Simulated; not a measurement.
## Geometry relaxation of La$_{8}$InGa$_{7}$O$_{24}$ (part 1 of 2)

System: La$_{8}$InGa$_{7}$O$_{24}$ (defect cell, 40 atoms in the cell).
Method: DFT, PBEsol, PAW, plane waves.

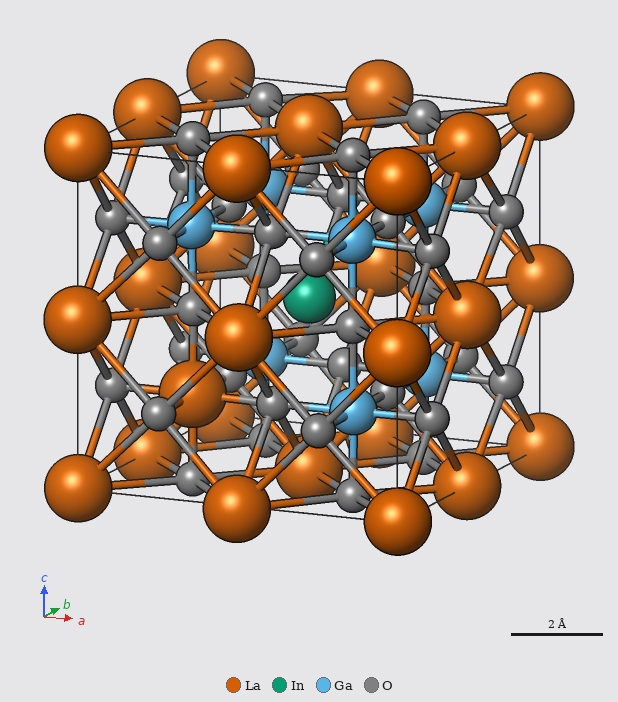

The starting structure (ball-and-stick view of the cell of the calculation, seen at an oblique angle).

Input file
```yaml
crystal:
  lattice:
    - [7.729308, 0.000000, 0.000000]
    - [0.000000, 7.729308, 0.000000]
    - [0.000000, 0.000000, 7.729308]
  atoms:
    - { symbol: La, position: [0.001074, 0.002461, 0.003178] }
    - { symbol: La, position: [0.999012, 0.002231, 0.498246] }
    - { symbol: La, position: [0.995431, 0.500224, 0.997898] }
    - { symbol: La, position: [0.997736, 0.496781, 0.501436] }
    - { symbol: La, position: [0.498847, 0.998984, 0.992135] }
    - { symbol: La, position: [0.505082, 0.999200, 0.496276] }
    - { symbol: La, position: [0.498732, 0.504584, 0.999183] }
    - { symbol: La, position: [0.248403, 0.250827, 0.249949] }
    - { symbol: In, position: [0.501462, 0.501463, 0.504434] }
    - { symbol: Ga, position: [0.244943, 0.247814, 0.746456] }
    - { symbol: Ga, position: [0.250380, 0.749977, 0.248948] }
    - { symbol: Ga, position: [0.249339, 0.754358, 0.749317] }
    - { symbol: Ga, position: [0.750032, 0.253655, 0.247755] }
    - { symbol: Ga, position: [0.745774, 0.255857, 0.750802] }
    - { symbol: Ga, position: [0.753347, 0.746790, 0.251290] }
    - { symbol: Ga, position: [0.748780, 0.746168, 0.748837] }
    - { symbol: O, position: [0.249388, 0.248576, 0.000757] }
    - { symbol: O, position: [0.250807, 0.251131, 0.499733] }
    - { symbol: O, position: [0.251706, 0.753646, 0.003909] }
    - { symbol: O, position: [0.247706, 0.749000, 0.502119] }
    - { symbol: O, position: [0.748982, 0.252279, 0.000146] }
    - { symbol: O, position: [0.749802, 0.247970, 0.497844] }
    - { symbol: O, position: [0.747072, 0.751564, 0.002444] }
    - { symbol: O, position: [0.753096, 0.752565, 0.501502] }
    - { symbol: O, position: [0.997555, 0.250965, 0.250459] }
    - { symbol: O, position: [0.997573, 0.252084, 0.742862] }
    - { symbol: O, position: [0.004201, 0.754270, 0.248526] }
    - { symbol: O, position: [0.004918, 0.754083, 0.748529] }
    - { symbol: O, position: [0.503927, 0.245369, 0.248239] }
    - { symbol: O, position: [0.495559, 0.250591, 0.751387] }
    - { symbol: O, position: [0.500424, 0.751836, 0.249928] }
    - { symbol: O, position: [0.499622, 0.750929, 0.749597] }
    - { symbol: O, position: [0.254304, 0.998663, 0.247201] }
    - { symbol: O, position: [0.256183, 0.003312, 0.747676] }
    - { symbol: O, position: [0.252622, 0.499563, 0.250042] }
    - { symbol: O, position: [0.250485, 0.501921, 0.749626] }
    - { symbol: O, position: [0.751951, 0.002986, 0.245270] }
    - { symbol: O, position: [0.748802, 0.998760, 0.748681] }
    - { symbol: O, position: [0.748012, 0.498382, 0.249398] }
    - { symbol: O, position: [0.750401, 0.495815, 0.751447] }
  symmetry: { detect: false }
kpoints:
  mp_grid: { grid: [1, 1, 1], shift: [0.25, 0.25, 0.25] }
hamiltonian:
  xc: pbesol
scf:
  occupations: { method: fermi_dirac, width: 0.01 }
relax:
  f_tol: 0.03
  max_steps: 80
  escape_saddle: false
  adjacent_minimum: "off"
output:
  forces: true
  eigenvalues: true
  populations: true
```

Run as:
```bash
dft run in.yaml --threads 8 --pin off --max-ram 13300MiB --runs-dir r --events-out ev --progress --plain
```

Log
```
La: projections on atomic orbitals take those of the free atom [Kr 4d10] 4f0 5s2 5p6 5d1 6s2, of charge +0.00 (hamiltonian.pseudopotentials.projection_atoms); the dataset's partial waves leave at most 1.9e-5 of an orbital's norm unspanned inside its sphere
Pseudopotentials: kind: paw
Functional definition: PBEsol
  exchange = pbesol_x
  correlation = pbesol_c
Crystal: 40 atoms, lattice volume = 461.766 Å³
Basis set: ecut = 420 eV, 9045 PW (Γ), exchange–correlation on 108×108×108 points (8 copies of the dense FFT grid, shifted against one another)
Bands: 208, of which v1, the nominal top of the filled ones, is band 168 counted from 1 (167 counted from 0)
Symmetry: 1 space group operations
k-points: 1
Non-local potential: La, projectors of the file, l = 0: 3, l = 1: 2, l = 2: 2, l = 3: 3
Non-local potential: In, projectors of the file, l = 0: 2, l = 1: 2, l = 2: 2, l = 3: 2
Non-local potential: Ga, projectors of the file, l = 0: 2, l = 1: 2, l = 2: 3, l = 3: 1
Non-local potential: O, projectors of the file, l = 0: 2, l = 1: 2, l = 2: 1
PAW form: soft (Blöchl's): semilocal exchange-correlation on the pseudo side does not see the compensation charge
PAW frozen core: La, regenerated for the run's functional, and the local potential with it (the file was generated under x = pbe(κ = 0.804, μ = 0.2195149727645171), c = pbe(β = 0.06672455060314922))
PAW frozen core: In, regenerated for the run's functional, and the local potential with it (the file was generated under x = pbe(κ = 0.804, μ = 0.2195149727645171), c = pbe(β = 0.06672455060314922))
PAW frozen core: Ga, regenerated for the run's functional, and the local potential with it (the file was generated under x = pbe(κ = 0.804, μ = 0.2195149727645171), c = pbe(β = 0.06672455060314922))
PAW frozen core: O, regenerated for the run's functional, and the local potential with it (the file was generated under x = pbe(κ = 0.804, μ = 0.2195149727645171), c = pbe(β = 0.06672455060314922))
PAW one-centre angular grid: La, 590 points (default); XC on 64 Gauss nodes
PAW one-centre angular grid: In, 590 points (default); XC on 64 Gauss nodes
PAW one-centre angular grid: Ga, 590 points (default); XC on 64 Gauss nodes
PAW one-centre angular grid: O, 110 points (default); XC on 64 Gauss nodes
Initial density: superposition of atomic densities (neutral atoms: chi_scale 0, normalization atom), corrected by the library's trained network
Initial wavefunctions: pseudopotential atomic-orbital guess
Functional: x = pbesol(κ = 0.804, μ = 0.12345679012345678), c = pbesol(β = 0.046)
SCF iter   1: F=—  HF=-94510.497995 eV  |F-HF|=—  |Δ(HF+E_count)|=         —  Δρ=2.08e-2  dr2=2.02e0  ethr=1.77e-3  ⟨swp⟩=4.0  Hψ=777  notcnv=0
preconditioner: auto → Resta (q_TF=auto, 2.587 Å⁻¹)  ε∞=6.9  [insulator: Δε(μ)=0.079 eV  Ē_g=12.757 eV  σ=0.010 eV  W_gap=0.96  n_scr=146 (ndim 8)  ℏωp=31.0 eV  f_vac=0.000  D(μ)=7.30/eV (n_scr^D=32)  ε∞_Penn≈6.9]
SCF iter   2: F=—  HF=-94510.057222 eV  |F-HF|=—  |Δ(HF+E_count)|=   4.41e-1  Δρ=5.15e-3  dr2=2.02e-1  ethr=6.01e-4  ⟨swp⟩=2.0  Hψ=328  notcnv=0  defer=24
SCF iter   3: F=—  HF=-94510.021783 eV  |F-HF|=—  |Δ(HF+E_count)|=   3.54e-2  Δρ=2.54e-3  dr2=6.67e-2  ethr=6.02e-5  ⟨swp⟩=7.0  Hψ=376  notcnv=0  defer=24
SCF iter   4: F=—  HF=-94510.005685 eV  |F-HF|=—  |Δ(HF+E_count)|=   1.61e-2  Δρ=1.25e-3  dr2=7.89e-3  ethr=1.98e-5  ⟨swp⟩=7.0  Hψ=360  notcnv=0  defer=24
SCF iter   5: F=—  HF=-94510.005169 eV  |F-HF|=—  |Δ(HF+E_count)|=   5.16e-4  Δρ=1.13e-3  dr2=5.87e-3  ethr=2.35e-6  ⟨swp⟩=2.0  Hψ=411  notcnv=0  defer=24
SCF iter   6: F=—  HF=-94510.004751 eV  |F-HF|=—  |Δ(HF+E_count)|=   4.18e-4  Δρ=3.64e-4  dr2=5.51e-4  ethr=1.75e-6  ⟨swp⟩=2.0  Hψ=185  notcnv=0  defer=24
SCF iter   7: F=—  HF=-94510.004685 eV  |F-HF|=—  |Δ(HF+E_count)|=   6.61e-5  Δρ=2.33e-4  dr2=5.03e-4  ethr=1.64e-7  ⟨swp⟩=2.0  Hψ=343  notcnv=0  defer=24
SCF iter   8: F=—  HF=-94510.004663 eV  |F-HF|=—  |Δ(HF+E_count)|=   2.20e-5  Δρ=1.03e-4  dr2=4.35e-5  ethr=1.50e-7  ⟨swp⟩=1.0  Hψ=184  notcnv=0  defer=24
SCF iter   9: F=—  HF=-94510.004660 eV  |F-HF|=—  |Δ(HF+E_count)|=   3.01e-6  Δρ=8.96e-5  dr2=9.17e-5  ethr=6.70e-9  ⟨swp⟩=15.0  Hψ=1044  notcnv=0
SCF iter  10: F=-94510.004654 eV  HF=-94510.004657 eV  |F-HF|=3.17e-6  |Δ(HF+E_count)|=   3.42e-6  Δρ=2.23e-5  dr2=3.87e-6  ethr=6.70e-9  ⟨swp⟩=4.0  Hψ=639  notcnv=0
SCF 1 converged in 10 iterations: F = -94510.004654 eV  dr2 = 3.87e-6
  greatest PAW one-centre occupation: 0.998 electrons in one spin orbital (limit 2), on the Ga atom at site 12 (counted from 0), in its partial waves of l = 2
relax step   1: F+E_penalty+E_count = -94510.00465366 eV  Δ(F+E_penalty+E_count) = +0.000e0 eV  max|allowed force component| = 8.589e0 eV/Å  Δτ_max = 0.0000 Å  (10 SCF iters, dr2 threshold 2.25e-5 eV, accepted)
Initial density: handed on by an earlier stage of this run
Initial wavefunctions: those handed on with the density
iter 1 solved again at ethr=3.80e-4 eV; its pass at ethr=3.10e-3 eV (dr2=1.28e0 eV) is discarded
SCF iter   1: F=—  HF=-94514.473591 eV  |F-HF|=—  |Δ(HF+E_count)|=         —  Δρ=1.58e-2  dr2=1.31e0  ethr=3.80e-4  ⟨swp⟩=1.0  Hψ=892  notcnv=0  defer=1
preconditioner: auto → Resta (q_TF=auto, 2.587 Å⁻¹)  ε∞=6.8  [insulator: Δε(μ)=0.165 eV  Ē_g=12.868 eV  σ=0.010 eV  W_gap=1.00  n_scr=146 (ndim 8)  ℏωp=31.0 eV  f_vac=0.000  D(μ)=0.11/eV (n_scr^D=0)  ε∞_Penn≈6.8]
SCF iter   2: F=—  HF=-94514.204039 eV  |F-HF|=—  |Δ(HF+E_count)|=   2.70e-1  Δρ=7.76e-3  dr2=3.66e-1  ethr=3.80e-4  ⟨swp⟩=4.0  Hψ=263  notcnv=0  defer=1
SCF iter   3: F=—  HF=-94514.127682 eV  |F-HF|=—  |Δ(HF+E_count)|=   7.64e-2  Δρ=2.58e-3  dr2=4.64e-2  ethr=1.09e-4  ⟨swp⟩=4.0  Hψ=324  notcnv=0  defer=33
SCF iter   4: F=—  HF=-94514.117567 eV  |F-HF|=—  |Δ(HF+E_count)|=   1.01e-2  Δρ=7.20e-4  dr2=4.05e-3  ethr=1.38e-5  ⟨swp⟩=5.0  Hψ=436  notcnv=0  defer=25
SCF iter   5: F=—  HF=-94514.116890 eV  |F-HF|=—  |Δ(HF+E_count)|=   6.77e-4  Δρ=4.09e-4  dr2=6.46e-4  ethr=1.20e-6  ⟨swp⟩=2.0  Hψ=359  notcnv=0  defer=25
SCF iter   6: F=—  HF=-94514.116659 eV  |F-HF|=—  |Δ(HF+E_count)|=   2.30e-4  Δρ=1.19e-4  dr2=8.06e-5  ethr=1.92e-7  ⟨swp⟩=2.0  Hψ=376  notcnv=0  defer=25
SCF iter   7: F=-94514.116642 eV  HF=-94514.116647 eV  |F-HF|=5.00e-6  |Δ(HF+E_count)|=   1.20e-5  Δρ=4.80e-5  dr2=1.07e-5  ethr=2.40e-8  ⟨swp⟩=13.0  Hψ=1108  notcnv=0
relax step   2: F+E_penalty+E_count = -94514.11664236 eV  Δ(F+E_penalty+E_count) = -4.112e0 eV  max|allowed force component| = 2.541e0 eV/Å  Δτ_max = 0.1952 Å  (7 SCF iters, dr2 threshold 1.00e-4 eV, accepted)
preconditioner: auto → Resta (q_TF=auto, 2.587 Å⁻¹)  ε∞=6.2  [insulator: Δε(μ)=0.692 eV  Ē_g=13.841 eV  σ=0.010 eV  W_gap=1.00  n_scr=146 (ndim 8)  ℏωp=31.7 eV  f_vac=0.000  D(μ)=0.00/eV (n_scr^D=0)  ε∞_Penn≈6.2]
relax step   3: F+E_penalty+E_count = -94515.31363691 eV  Δ(F+E_penalty+E_count) = -1.197e0 eV  max|allowed force component| = 1.186e0 eV/Å  Δτ_max = 0.2000 Å  (7 SCF iters, dr2 threshold 1.00e-4 eV, accepted)
preconditioner: auto → Resta (q_TF=auto, 2.587 Å⁻¹)  ε∞=6.2  [insulator: Δε(μ)=0.977 eV  Ē_g=13.876 eV  σ=0.010 eV  W_gap=1.00  n_scr=146 (ndim 8)  ℏωp=31.7 eV  f_vac=0.000  D(μ)=0.00/eV (n_scr^D=0)  ε∞_Penn≈6.2]
relax step   4: F+E_penalty+E_count = -94515.99318375 eV  Δ(F+E_penalty+E_count) = -6.795e-1 eV  max|allowed force component| = 7.673e-1 eV/Å  Δτ_max = 0.1789 Å  (6 SCF iters, dr2 threshold 1.00e-4 eV, accepted)
preconditioner: auto → Resta (q_TF=auto, 2.587 Å⁻¹)  ε∞=6.1  [insulator: Δε(μ)=1.704 eV  Ē_g=13.964 eV  σ=0.010 eV  W_gap=1.00  n_scr=146 (ndim 8)  ℏωp=31.7 eV  f_vac=0.000  D(μ)=0.00/eV (n_scr^D=0)  ε∞_Penn≈6.1]
relax step   5: F+E_penalty+E_count = -94517.89220451 eV  Δ(F+E_penalty+E_count) = -1.899e0 eV  max|allowed force component| = 1.160e0 eV/Å  Δτ_max = 0.2000 Å  (7 SCF iters, dr2 threshold 1.00e-4 eV, accepted)
preconditioner: auto → Resta (q_TF=auto, 2.587 Å⁻¹)  ε∞=6.0  [insulator: Δε(μ)=2.191 eV  Ē_g=14.156 eV  σ=0.010 eV  W_gap=1.00  n_scr=146 (ndim 8)  ℏωp=31.7 eV  f_vac=0.000  D(μ)=0.00/eV (n_scr^D=0)  ε∞_Penn≈6.0]
relax step   6: F+E_penalty+E_count = -94519.20039102 eV  Δ(F+E_penalty+E_count) = -1.308e0 eV  max|allowed force component| = 8.130e-1 eV/Å  Δτ_max = 0.1252 Å  (6 SCF iters, dr2 threshold 1.00e-4 eV, accepted)
preconditioner: auto → Resta (q_TF=auto, 2.587 Å⁻¹)  ε∞=5.9  [insulator: Δε(μ)=2.747 eV  Ē_g=14.323 eV  σ=0.010 eV  W_gap=1.00  n_scr=146 (ndim 8)  ℏωp=31.7 eV  f_vac=0.000  D(μ)=0.00/eV (n_scr^D=0)  ε∞_Penn≈5.9]
relax step   7: F+E_penalty+E_count = -94520.74278260 eV  Δ(F+E_penalty+E_count) = -1.542e0 eV  max|allowed force component| = 5.552e-1 eV/Å  Δτ_max = 0.2000 Å  (7 SCF iters, dr2 threshold 1.00e-4 eV, accepted)
preconditioner: auto → Resta (q_TF=auto, 2.587 Å⁻¹)  ε∞=5.8  [insulator: Δε(μ)=3.126 eV  Ē_g=14.508 eV  σ=0.010 eV  W_gap=1.00  n_scr=146 (ndim 8)  ℏωp=31.7 eV  f_vac=0.000  D(μ)=0.00/eV (n_scr^D=0)  ε∞_Penn≈5.8]
relax step   8: F+E_penalty+E_count = -94521.22648026 eV  Δ(F+E_penalty+E_count) = -4.837e-1 eV  max|allowed force component| = 5.194e-1 eV/Å  Δτ_max = 0.2000 Å  (6 SCF iters, dr2 threshold 1.00e-4 eV, accepted)
preconditioner: auto → Resta (q_TF=auto, 2.587 Å⁻¹)  ε∞=5.7  [insulator: Δε(μ)=3.521 eV  Ē_g=14.597 eV  σ=0.010 eV  W_gap=1.00  n_scr=146 (ndim 8)  ℏωp=31.7 eV  f_vac=0.000  D(μ)=0.00/eV (n_scr^D=0)  ε∞_Penn≈5.7]
relax step   9: F+E_penalty+E_count = -94521.56475257 eV  Δ(F+E_penalty+E_count) = -3.383e-1 eV  max|allowed force component| = 3.438e-1 eV/Å  Δτ_max = 0.1970 Å  (6 SCF iters, dr2 threshold 1.00e-4 eV, accepted)
preconditioner: auto → Resta (q_TF=auto, 2.587 Å⁻¹)  ε∞=5.7  [insulator: Δε(μ)=3.750 eV  Ē_g=14.678 eV  σ=0.010 eV  W_gap=1.00  n_scr=146 (ndim 8)  ℏωp=31.7 eV  f_vac=0.000  D(μ)=0.00/eV (n_scr^D=0)  ε∞_Penn≈5.7]
relax step  10: F+E_penalty+E_count = -94521.88486594 eV  Δ(F+E_penalty+E_count) = -3.201e-1 eV  max|allowed force component| = 3.005e-1 eV/Å  Δτ_max = 0.2000 Å  (7 SCF iters, dr2 threshold 5.18e-5 eV, accepted)
preconditioner: auto → Resta (q_TF=auto, 2.587 Å⁻¹)  ε∞=5.6  [insulator: Δε(μ)=3.897 eV  Ē_g=14.758 eV  σ=0.010 eV  W_gap=1.00  n_scr=146 (ndim 8)  ℏωp=31.7 eV  f_vac=0.000  D(μ)=0.00/eV (n_scr^D=0)  ε∞_Penn≈5.6]
relax step  11: F+E_penalty+E_count = -94521.91382779 eV  Δ(F+E_penalty+E_count) = -2.896e-2 eV  max|allowed force component| = 7.658e-1 eV/Å  Δτ_max = 0.1948 Å  (7 SCF iters, dr2 threshold 3.96e-5 eV, accepted)
preconditioner: auto → Resta (q_TF=auto, 2.587 Å⁻¹)  ε∞=5.6  [insulator: Δε(μ)=3.896 eV  Ē_g=14.786 eV  σ=0.010 eV  W_gap=1.00  n_scr=146 (ndim 8)  ℏωp=31.7 eV  f_vac=0.000  D(μ)=0.00/eV (n_scr^D=0)  ε∞_Penn≈5.6]
relax step  12: F+E_penalty+E_count = -94522.02022412 eV  Δ(F+E_penalty+E_count) = -1.064e-1 eV  max|allowed force component| = 4.349e-1 eV/Å  Δτ_max = 0.0754 Å  (5 SCF iters, dr2 threshold 1.00e-4 eV, accepted)
preconditioner: auto → Resta (q_TF=auto, 2.587 Å⁻¹)  ε∞=5.6  [insulator: Δε(μ)=3.854 eV  Ē_g=14.769 eV  σ=0.010 eV  W_gap=1.00  n_scr=146 (ndim 8)  ℏωp=31.7 eV  f_vac=0.000  D(μ)=0.00/eV (n_scr^D=0)  ε∞_Penn≈5.6]
relax step  13: F+E_penalty+E_count = -94522.11089952 eV  Δ(F+E_penalty+E_count) = -9.068e-2 eV  max|allowed force component| = 1.750e-1 eV/Å  Δτ_max = 0.1046 Å  (6 SCF iters, dr2 threshold 6.10e-5 eV, accepted)
preconditioner: auto → Resta (q_TF=auto, 2.587 Å⁻¹)  ε∞=5.6  [insulator: Δε(μ)=3.774 eV  Ē_g=14.748 eV  σ=0.010 eV  W_gap=1.00  n_scr=146 (ndim 8)  ℏωp=31.7 eV  f_vac=0.000  D(μ)=0.00/eV (n_scr^D=0)  ε∞_Penn≈5.6]
relax step  14: F+E_penalty+E_count = -94522.14361065 eV  Δ(F+E_penalty+E_count) = -3.271e-2 eV  max|allowed force component| = 1.585e-1 eV/Å  Δτ_max = 0.1754 Å  (7 SCF iters, dr2 threshold 4.96e-6 eV, accepted)
preconditioner: auto → Resta (q_TF=auto, 2.587 Å⁻¹)  ε∞=5.6  [insulator: Δε(μ)=3.769 eV  Ē_g=14.736 eV  σ=0.010 eV  W_gap=1.00  n_scr=146 (ndim 8)  ℏωp=31.7 eV  f_vac=0.000  D(μ)=0.00/eV (n_scr^D=0)  ε∞_Penn≈5.6]
relax step  15: F+E_penalty+E_count = -94522.15017484 eV  Δ(F+E_penalty+E_count) = -6.564e-3 eV  max|allowed force component| = 1.629e-1 eV/Å  Δτ_max = 0.0365 Å  (6 SCF iters, dr2 threshold 4.07e-6 eV, accepted)
preconditioner: auto → Resta (q_TF=auto, 2.587 Å⁻¹)  ε∞=5.6  [insulator: Δε(μ)=3.781 eV  Ē_g=14.744 eV  σ=0.010 eV  W_gap=1.00  n_scr=146 (ndim 8)  ℏωp=31.7 eV  f_vac=0.000  D(μ)=0.00/eV (n_scr^D=0)  ε∞_Penn≈5.6]
  greatest PAW one-centre occupation: 0.998 electrons in one spin orbital (limit 2), on the Ga atom at site 15 (counted from 0), in its partial waves of l = 2
relax step  16: F+E_penalty+E_count = -94522.17695274 eV  Δ(F+E_penalty+E_count) = -2.678e-2 eV  max|allowed force component| = 6.129e-2 eV/Å  Δτ_max = 0.0813 Å  (6 SCF iters, dr2 threshold 2.18e-5 eV, accepted)
```

Timing: a run of the PBEsol relaxation behind this (40 atoms in its input) took 36 s of wall time on 8 threads of Intel Xeon 6975P-C. The host was shared, so the time is rough. The program was a development build.
